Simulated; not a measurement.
```sh
dft run in.yaml --threads 2 --pin off --events-out ev --progress --plain --max-ram 4352MiB
```

```yaml
crystal:
  periodic: [false, false, false]
  atoms:
    - {symbol: C, position_ang: [-0.540920, -0.375215, -1.102902]}
    - {symbol: Si, position_ang: [0.480674, 0.094587, 0.061320]}
    - {symbol: Si, position_ang: [2.435881, 0.136939, 1.365977]}
    - {symbol: H, position_ang: [-1.374896, -0.497023, -1.771195]}
    - {symbol: H, position_ang: [2.507035, 1.663340, 1.258725]}
    - {symbol: H, position_ang: [1.608122, 0.157680, 2.654710]}
basis:
  gaussian: {orbitals: "def2-TZVPPD.json"}
total_charge: -1
hamiltonian: {xc: {name: B3LYP}, dispersion: d4}
```

Work out the structure from the coordinates.

It has 6 atoms: 1 carbon, 3 hydrogen and 2 silicon (CH3Si2(-)). The point group is Cs. Coordination, clear cases only: 1 Si bent; 1 Si trigonal pyramidal.

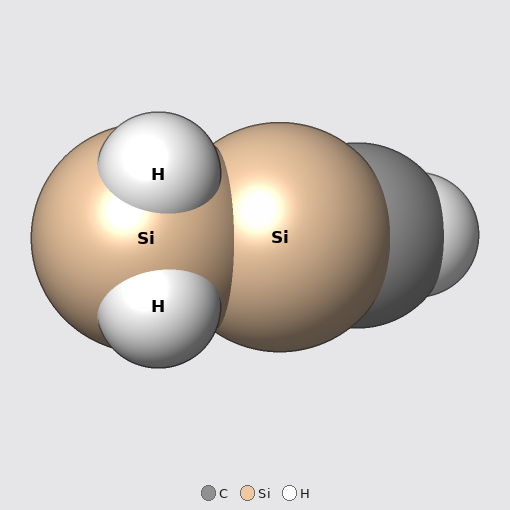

Cost: the B3LYP-D4/def2-TZVPPD run behind this (6 atoms in its input) took 1.4 s on 2 threads of Intel Xeon 6975P-C. The host was shared, and the program was a development build.
